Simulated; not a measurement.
# How the atoms sit in InGa₃N₄

InGa₃N₄, cubic, space group P4̄3m (No. 215), with a = 4.623 Å. Cell and atoms were relaxed with r²SCAN.

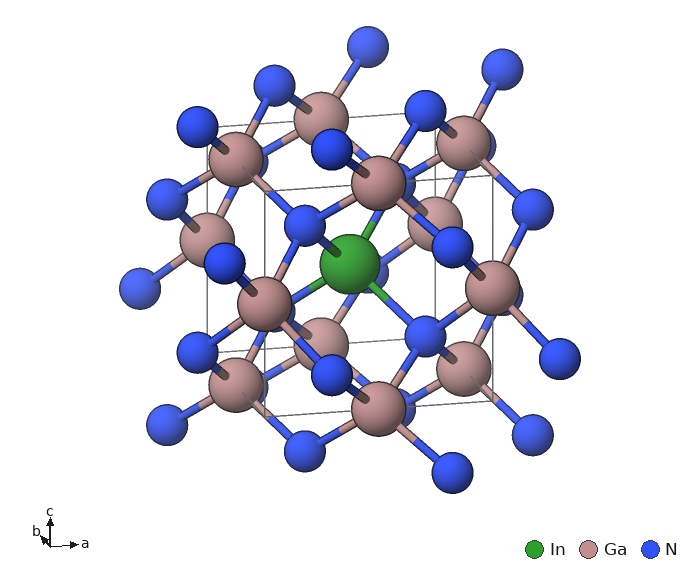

The frame is the conventional cell. Atoms beyond the cell are drawn where they complete the neighbours of those inside.

Each In has four N neighbours, 2.12 Å away, at the corners of a regular tetrahedron. Around each Ga lie four N, at the corners of a tetrahedron, 1.97 Å away. No two InN₄ tetrahedra have an atom in common. The GaN₄ tetrahedra share corners with one another. Each N is bound to three Ga and one In. The bonds link all atoms into one three-dimensional net.

With 1 formula unit in a cell of 98.8 Å³ the density is 6.39 g/cm³. The structure was constructed for the calculation and doesn't come from an experiment.

The run (cell relaxation, r2SCAN, InGa3N4, 8 atoms, k-mesh 6×6×6, cutoff 500 eV) took 54 s on 4 threads of Intel Xeon at 2.50GHz (Skylake/Cascade Lake), shared host.
